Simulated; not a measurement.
# Atomic calculation, with input and output: Bh (charge +1.75)

System: Bh with charge +1.75 in the configuration [Rn] 5f14 6d3.25 7s2 (6d: 3.25 up, 0 down).
Method: scalar-relativistic Kohn-Sham, r2SCAN, spin-polarised, spherical densities, finite nucleus (the in-house radial solver).

The input:
```
Z 107
configuration [Rn] 5f14 7s2 6d3.25 6d0
relativity scalar-relativistic
functional r2scan,r2scan
spin polarised
nucleus finite rms 5.9733 fm
c 137.035999084
```

Energies in input and log are in hartree, lengths in bohr (the nuclear radius in fm).

The program's output:
```
1s      1   1.0000       -6249.40637921
2s      1   1.0000       -1246.24956779
2p      1   3.0000        -965.89200252
3s      1   1.0000        -330.63872916
3p      1   3.0000        -255.09865133
3d      1   5.0000        -204.50583516
4s      1   1.0000         -92.57447417
4p      1   3.0000         -68.02626424
4d      1   5.0000         -48.65979326
4f      1   7.0000         -30.01968180
5s      1   1.0000         -23.23607458
5p      1   3.0000         -15.25005184
5d      1   5.0000          -8.36010309
5f      1   7.0000          -2.02234071
6s      1   1.0000          -4.31824234
6p      1   3.0000          -2.33083894
7s      1   1.0000          -0.82476699
6d      1   3.2500          -0.79309946
1s      2   1.0000       -6249.40678853
2s      2   1.0000       -1246.24461558
2p      2   3.0000        -965.88765410
3s      2   1.0000        -330.63837561
3p      2   3.0000        -255.09815930
3d      2   5.0000        -204.50326042
4s      2   1.0000         -92.57157502
4p      2   3.0000         -68.02432431
4d      2   5.0000         -48.65695032
4f      2   7.0000         -30.01669694
5s      2   1.0000         -23.22647916
5p      2   3.0000         -15.24261170
5d      2   5.0000          -8.35435229
5f      2   7.0000          -2.00648442
6s      2   1.0000          -4.28506574
6p      2   3.0000          -2.25185256
7s      2   1.0000          -0.75049060
6d      2   0.0000          -0.68737405
Etot -41484.31280141192
Ekin 52915.05751432693
Encl -108710.1579169872
Eh 14935.235611849728
Exc -624.4480106013774
err 1.6390196427772194e-06
it 13
```

Orbitals:

| orbital | occupation | energy (eV) | ⟨r⟩ (bohr) | outer maximum (bohr) |
| --- | --- | --- | --- | --- |
| 1s down | 1 | −170055.0 | 0.01069 | 0.00594 |
| 1s up | 1 | −170055.0 | 0.01069 | 0.00594 |
| 2s up | 1 | −33912.2 | 0.04482 | 0.0375 |
| 2s down | 1 | −33912.0 | 0.04482 | 0.0375 |
| 2p up | 3 | −26283.3 | 0.04411 | 0.0339 |
| 2p down | 3 | −26283.1 | 0.04411 | 0.0339 |
| 3s up | 1 | −8997.1 | 0.1164 | 0.108 |
| 3s down | 1 | −8997.1 | 0.1164 | 0.108 |
| 3p up | 3 | −6941.6 | 0.1246 | 0.115 |
| 3p down | 3 | −6941.6 | 0.1246 | 0.115 |
| 3d up | 5 | −5564.9 | 0.1146 | 0.0947 |
| 3d down | 5 | −5564.8 | 0.1146 | 0.0947 |
| 4s up | 1 | −2519.1 | 0.2488 | 0.239 |
| 4s down | 1 | −2519.0 | 0.2488 | 0.239 |
| 4p up | 3 | −1851.1 | 0.2754 | 0.263 |
| 4p down | 3 | −1851.0 | 0.2754 | 0.263 |
| 4d up | 5 | −1324.1 | 0.2845 | 0.266 |
| 4d down | 5 | −1324.0 | 0.2845 | 0.266 |
| 4f up | 7 | −816.877 | 0.2720 | 0.225 |
| 4f down | 7 | −816.796 | 0.2720 | 0.225 |
| 5s up | 1 | −632.286 | 0.4983 | 0.480 |
| 5s down | 1 | −632.025 | 0.4983 | 0.480 |
| 5p up | 3 | −414.975 | 0.5705 | 0.544 |
| 5p down | 3 | −414.773 | 0.5706 | 0.544 |
| 5d up | 5 | −227.490 | 0.6494 | 0.600 |
| 5d down | 5 | −227.334 | 0.6493 | 0.600 |
| 6s up | 1 | −117.505 | 1.058 | 0.979 |
| 6s down | 1 | −116.603 | 1.050 | 0.976 |
| 6p up | 3 | −63.425 | 1.330 | 1.19 |
| 6p down | 3 | −61.276 | 1.312 | 1.18 |
| 5f up | 7 | −55.031 | 0.8305 | 0.685 |
| 5f down | 7 | −54.599 | 0.8244 | 0.685 |
| 7s up | 1 | −22.443 | 2.529 | 2.28 |
| 6d up | 3.25 | −21.581 | 1.937 | 1.61 |
| 7s down | 1 | −20.422 | 2.648 | 2.36 |
| 6d down | 0 | −18.704 | 1.979 | 1.59 |

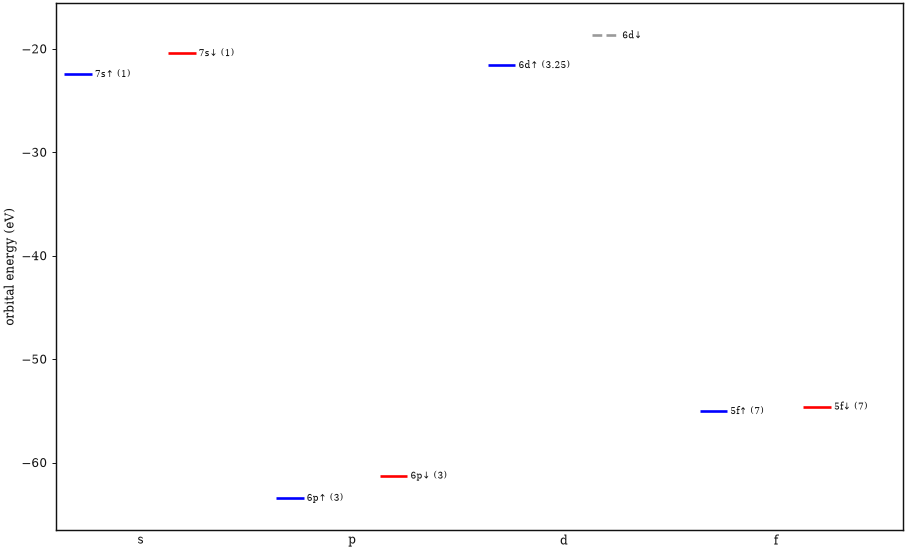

The outer levels are drawn (occupations in brackets, up spins at the left of each column and down spins at the right, empty levels dashed). The highest occupied level is 7s down at −20.4 eV. The highest 5 occupied levels, from the top down, are 7s down (−20.4 eV), 6d up (−21.6 eV), 7s up (−22.4 eV), 5f down (−54.6 eV), 5f up (−55.0 eV). The lowest empty level drawn is 6d down at −18.7 eV. The largest exchange splitting (down less up) among the shells drawn in both spins is that of 6d, 2.88 eV. The open 6d shell lies under a filled one.

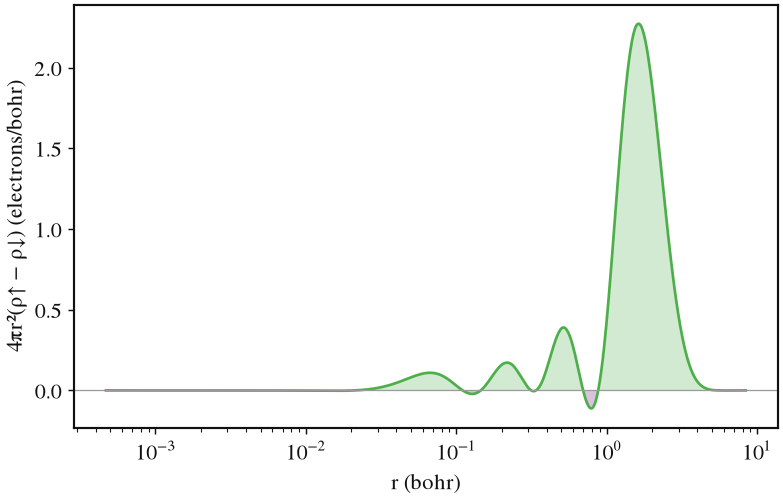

The radial spin density. The curve integrates to 3.25 unpaired electrons, held by 6d (+3.25). Its largest value, 2.27 electrons/bohr, lies near r = 1.6 bohr. Regions of the opposite sign hold 0.014 electrons in all, from the polarisation of filled shells.

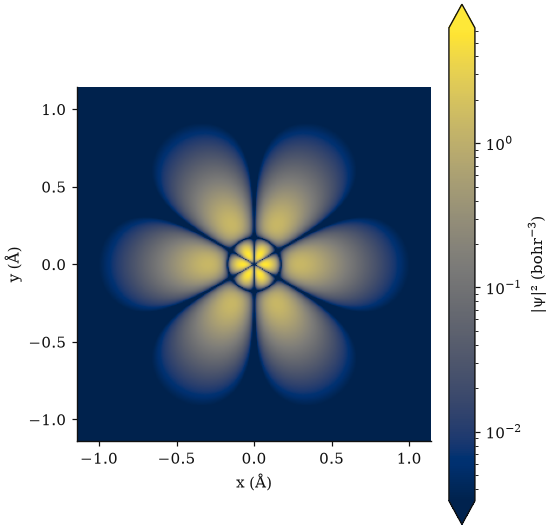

The 5f(x(x²−3y²)) orbital of down spin. In the xy plane through the nucleus, the colour gives |ψ|² on a logarithmic scale. (1 bohr = 0.529 Å.) The radial function comes from the spherical calculation and is multiplied by a real spherical harmonic; the overall sign is chosen so that the largest lobe of P(r) is positive; at the scalar-relativistic level it is the large component. It has three nodal planes that hold the z axis and 1 radial node, at r = 0.326 bohr. The outermost maximum of P² lies at 0.685 bohr, ⟨r⟩ = 0.824 bohr, 90 % of the charge lies within 1.26 bohr, and the eigenvalue is −54.6 eV, with 7 electrons in the shell for this spin.

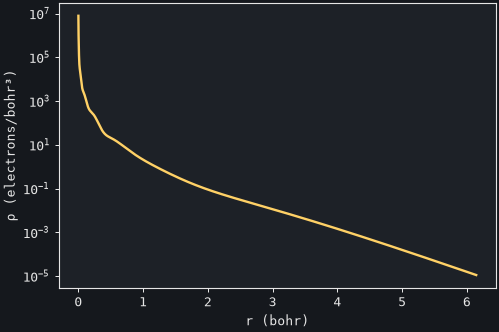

The electron density ρ(r) on a logarithmic scale. The density falls from 7.9×10⁶ electrons/bohr³ at the inner end (r = 0.00047 bohr) to 0.001 at r = 4.17 bohr, a common measure of the size of an atom or ion. The highest occupied orbital, 7s down (⟨r⟩ = 2.65 bohr, −20.4 eV), is also the most diffuse and sets the fall-off far out: over the last part drawn ln ρ falls by 2.3 per bohr, against 2√(−2ε) = 2.5 for the pure exponential. The steps in the slope mark the shells; the radial density has its minima at 0.013, 0.059, 0.17 and 0.45 bohr.

Key numbers:

- outcome: converged
- total energy: −41484.3128 hartree
- kinetic energy: 52915.0575 hartree
- electron–nucleus energy: −108710.1579 hartree
- Hartree energy: 14935.2356 hartree
- exchange–correlation energy: −624.448011 hartree
- radius at density 0.001 e/bohr³: 4.17 bohr
- SCF iterations: 13
- hardware: 1 CPU thread, shared host
- wall time: 0.52 s
